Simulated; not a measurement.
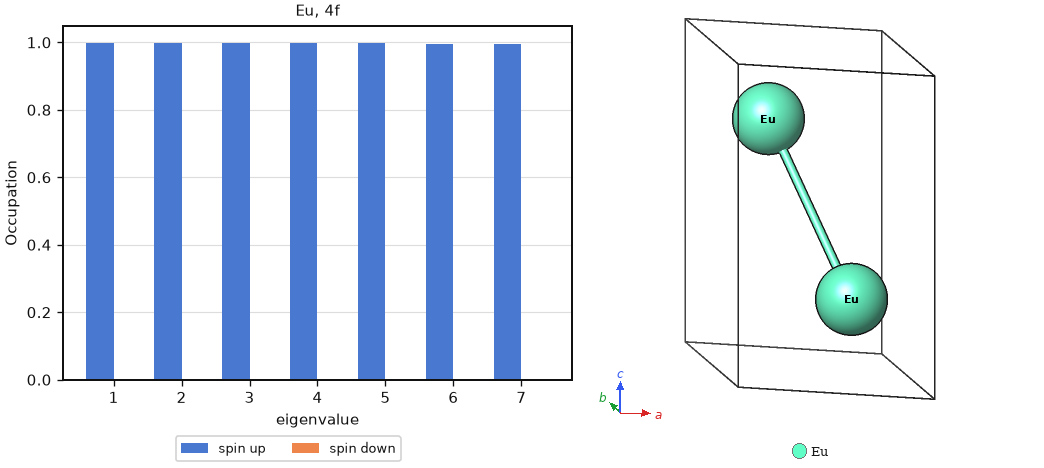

Eigenvalues of the local occupation matrix of the f shell (Löwdin-orthogonalised atomic projectors). The structure is drawn too.

System: Eu, space group P6_3/mmc, 2 atoms in the cell, hcp type.

```yaml
crystal:
  lattice:
    - [4.07760, 0.00000, 0.00000]
    - [-2.03880, 3.53130, 0.00000]
    - [0.00000, 0.00000, 6.66008]
  atoms:
    - { symbol: Eu, position: [0.33333, 0.66667, 0.75000] }
    - { symbol: Eu, position: [0.66667, 0.33333, 0.25000] }
```

Level of theory: DFT PBE+U, scalar-relativistic, plane waves, PAW, Ueff = 6 eV on Eu f, spin-polarised, 6×6×4 k mesh, 420 eV cutoff, Gaussian smearing of 0.05 eV.

How many states of the shell are filled, counting eigenvalues over 0.6?

Answer. Counting eigenvalues over 0.6 as filled, Eu has 7 filled f states (f⁷), 7 up and 0 down; the eigenvalues sum to 7.0.

Spin-orbit coupling is left out, which matters for Eu. Open shells can settle in several states, and this one need not be the lowest.

The PBE+U single point behind this (2 atoms in its input) needed 3.9 s on 4 threads (processor not recorded). The program was a development build.
